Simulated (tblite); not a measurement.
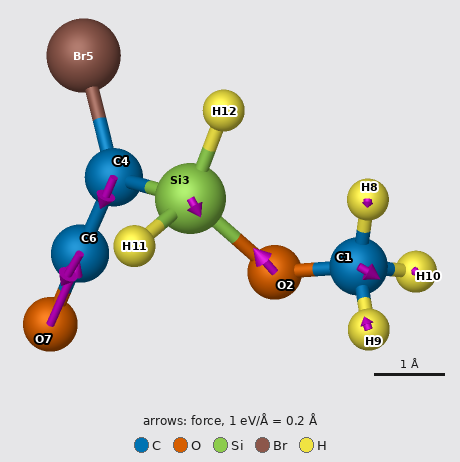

Starting geometry of C₃H₅BrO₂Si with the computed forces as purple arrows. The picture is a ball-and-stick view, seen at a tilt.

The calculation used GFN2-xTB geometry optimisation, gas phase in tblite. 

Is this structure relaxed? If not, where do the atoms go?

Answer. It isn't relaxed: the largest force vector, on O7, is 5.86 eV/Å. The final displacements have little in common with the starting forces (cosine between the two patterns 0.15). After 124 geometry steps the energy has fallen by 0.725 eV. Br5 moves most after the best rigid fit: 1.65 Å. Largest moves by element: Br 1.65 Å, O 1.17 Å, H 0.86 Å, C 0.50 Å, Si 0.30 Å. Near-neighbour distances that change, for instance: O2–Si3 1.695 → 1.612 Å, C6–O7 1.233 → 1.161 Å, C4–C6 1.330 → 1.290 Å, C1–H9 1.122 → 1.092 Å. Bond angles that change, for instance: C1–O2–Si3 114.8° → 128.4°, Si3–C4–C6 115.2° → 125.3°, Si3–C4–Br5 122.6° → 114.0°. Among other motions, groups turn about Si3–C4 by about 55°, C1–O2 by about 30°, O2–Si3 by about 30°. The run took 1.5 s on 1 thread of Arm Neoverse N1, on a shared host.
